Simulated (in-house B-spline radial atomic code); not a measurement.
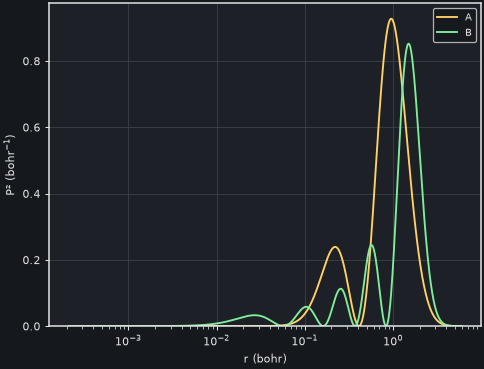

The americium ion Am³⁺ in the configuration [Rn] 5f6 (high spin). All numbers are computed, not measured: scalar-relativistic (spin-free one-electron X2C) exchange-only LDA (Slater), spin-polarised, spherical fractional occupations, Fermi nucleus, basis-set limit (an in-house B-spline radial code). Radial functions and radii carry no picture-change correction.

The plot shows the radial probability densities P² of 5f up and 6p up.

> Which curve belongs to which orbital?

A is 5f up; B is 6p up. 5f up: outer maximum at 0.952 bohr, ⟨r⟩ = 1.24 bohr, 1 node, eigenvalue −29.5 eV; 6p up: outer maximum at 1.50 bohr, ⟨r⟩ = 1.67 bohr, 4 nodes, eigenvalue −48.8 eV.

The run behind this needed 0.28 s of wall time on one thread (processor not recorded).
